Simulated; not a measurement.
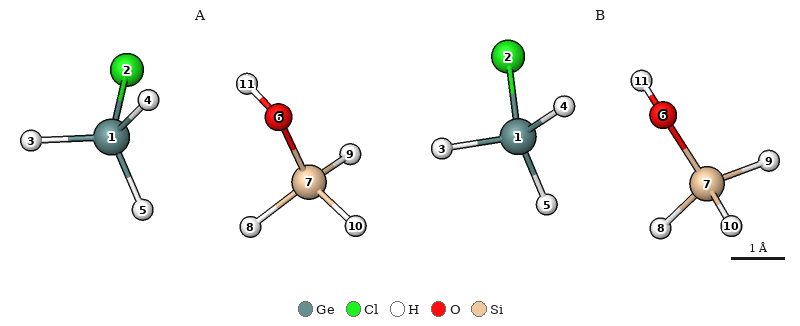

Two geometries of GeSiH7OCl, drawn at one scale. One is the start of a relaxation, the other its converged end. Style: ball-and-stick. Shown at a tilt.

These are results of an electronic-structure code, RKS B3LYP-D4/def2-SVP, not measurements. Set-up: no spin polarisation; force threshold 0.03 eV/Å; at most 50 steps.

> Which of the two is the end point?

Structure A is the relaxed one. The run was meant to prepare an end point of a later path (reaction) calculation, from a guessed geometry; whether the relaxed structure still is that end point isn't judged here. The energy falls by 1.19 kcal/mol in 14 accepted moves (15 points after the start). Largest force component: 0.73 eV/Å at the start, 0.025 eV/Å at the end. The line search rejected the trial step at point 2 of the run, counted from 0. H10 moves most after the best rigid fit: 0.59 Å. Largest moves by element: H 0.59 Å, Cl 0.48 Å, O 0.40 Å, Ge 0.13 Å, Si 0.07 Å. Some distances before and after: O6–H11 0.984 → 0.970 Å, Ge1–Cl2 2.216 → 2.206 Å, Ge1–H5 1.537 → 1.533 Å. Bond angles that change, for instance: Si7–O6–H11 118.7° → 115.6°.

Limits of the set-up: the start holds two separate molecules, 2.6 Å apart at their closest, whose relative position is a soft coordinate.

Timing: the B3LYP-D4/def2-SVP relaxation behind this (11 atoms in its input) took 31 s of wall time on 4 threads of Arm Neoverse V2, with a peak memory of 0.29 GiB. Launch command: `dft run input.yaml --threads 4 --pin off --max-ram 5120MiB --backend cpu --events-out ev --progress --plain --runs-dir out`. The host was shared with other jobs. The program was a development build.
